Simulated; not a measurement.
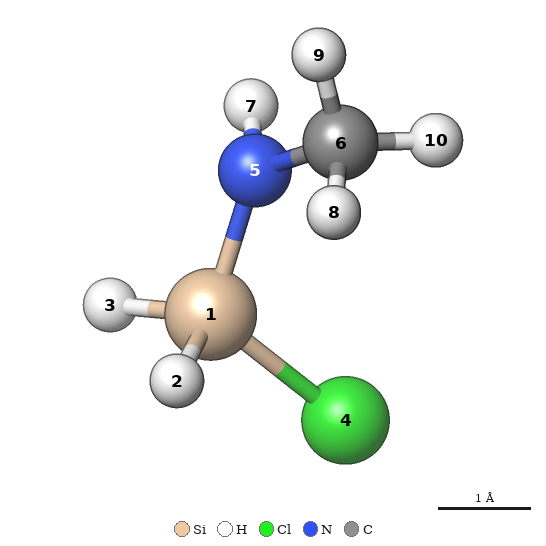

The view is orthographic, and the bar gives the scale. The geometry was computed by an optimisation with PBE0-D4/def2-TZVP.

Write Cartesian coordinates in Å in the frame of the picture: x to the right, y up, z towards the viewer, origin at the mean of the atomic positions.

```xyz
10
CH6ClNSi
Si  -0.73  -0.98  -0.63
H   -1.10  -1.71   0.60
H   -1.83  -0.88  -1.62
Cl   0.74  -2.14  -1.52
N   -0.25   0.59  -0.21
C    0.69   0.90   0.85
H   -0.29   1.30  -0.93
H    0.61   0.13   1.63
H    0.45   1.86   1.31
H    1.73   0.92   0.51
```

The PBE0-D4/def2-TZVP relaxation behind this (10 atoms in its input) needed 9.5 s of wall time on 4 threads (processor not recorded). The program was a development build.
